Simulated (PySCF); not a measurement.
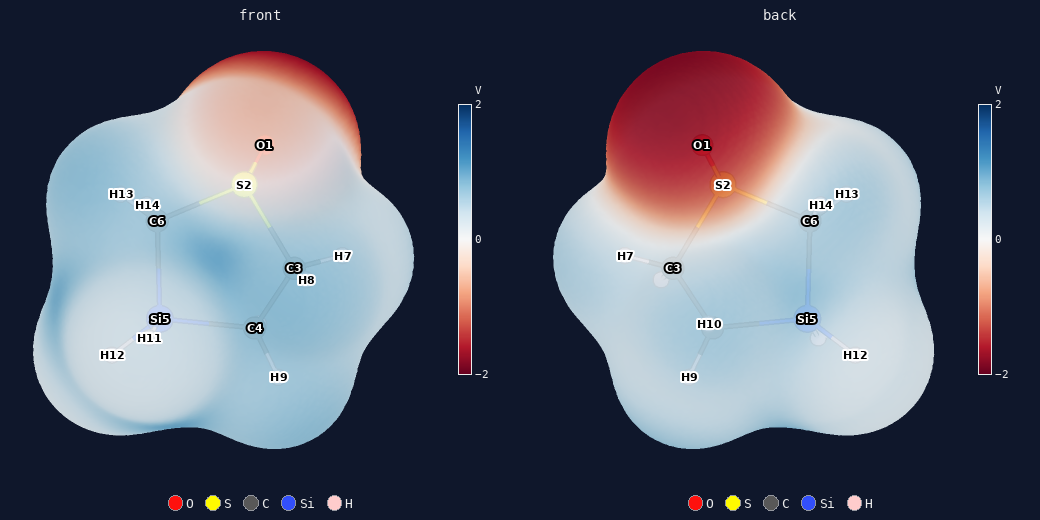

Figure. C$_{3}$H$_{8}$OSSi. The molecular electrostatic potential painted on the density surface at 0.001 e/bohr³, seen from the front and from behind; the colour scale runs from red (negative) to blue (positive).

Geometry: GFN2-xTB, coordinate held.

Level of theory: PBE/pcSseg-1, SCF density, gas phase, non-relativistic in PySCF 2.14.0.

```xyz
14

O    -1.6856    1.2211    1.6875
S    -1.5168    0.8522    0.2787
C    -1.0476   -0.9613    0.2757
C     0.4485   -1.2130    0.2300
Si    1.2086    0.1262   -0.8845
C     0.1407    1.5341   -0.2028
H    -1.5257   -1.3808    1.1595
H    -1.5335   -1.3599   -0.6154
H     0.6428   -2.2324   -0.1010
H     0.8610   -1.1238    1.2369
H     0.9138   -0.1039   -2.3022
H     2.6352    0.3288   -0.6435
H    -0.0595    2.3347   -0.9095
H     0.5464    1.9764    0.7036
```

> Describe the electrostatic potential map.

The most negative region (about −1.8 V, or −42 kcal/mol for a unit charge) lies over O1, the most positive (about +1.0 V, or +23 kcal/mol for a unit charge) over S2, C3 and Si5. O1 is a likely acceptor of a hydrogen bond.

Cost: the PBE/pcSseg-1 NMR shielding run behind this (14 atoms in its input) took 30 s (wall time) on one thread of Arm Neoverse V1, with a peak memory of 0.62 GiB. The host was shared with other jobs, which can slow a run.
